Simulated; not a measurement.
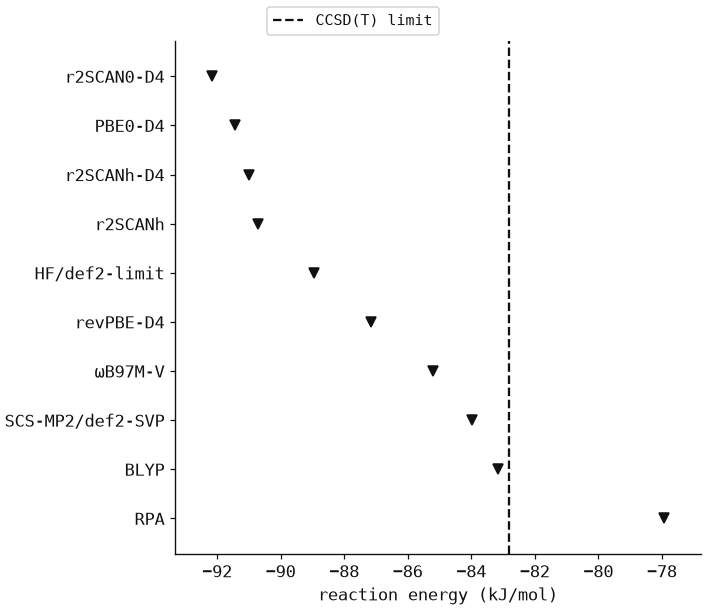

Electronic reaction energy of C₂H₈InNO (C[O][In]([CH3])[NH2]) + H₂S (S) → C₂H₇InOS (C[O][In]([CH3])[SH]) + NH₃ (N) (SMILES in brackets) at several levels (functionals in def2-TZVPP unless a basis is named), isolated molecules at PBE0-D4 triple-zeta geometries, minima by their frequencies, no zero-point or thermal terms. The line is frozen-core CCSD(T) at the basis limit (MP2 extrapolated from triple and quadruple zeta, plus CCSD(T) less MP2 in a smaller set). RPA holds a correlation term that converges slowly with the basis, so part of the distance to the limit is basis error. No dispersion term is added to r2SCANh and BLYP. The distance of SCS-MP2/def2-SVP to the limit includes basis error. Core potentials past Kr.

Q: Which level comes closest to the line (CCSD(T) limit), and which misses most?

A: Closest BLYP (−83.2 kJ/mol), against −82.8 kJ/mol; farthest r2SCAN0-D4 (−92.2 kJ/mol).

Q: Give the values.

A:
| level | kJ/mol | less CCSD(T) limit |
| --- | --- | --- |
| r2SCAN0-D4 | −92.2 | −9.4 |
| PBE0-D4 | −91.4 | −8.6 |
| r2SCANh-D4 | −91.0 | −8.2 |
| r2SCANh | −90.7 | −7.9 |
| HF/def2-limit | −89.0 | −6.1 |
| revPBE-D4 | −87.2 | −4.3 |
| ωB97M-V | −85.2 | −2.4 |
| SCS-MP2/def2-SVP | −84.0 | −1.1 |
| BLYP | −83.2 | −0.3 |
| RPA | −77.9 | 4.9 |
| CCSD(T) limit | −82.8 | 0.0 |

Caveats: outer-core shells are correlated without core-valence functions, which makes the correlated values less sure; spin-orbit coupling is left out, and with In it can shift these values; one conformer of each flexible molecule.
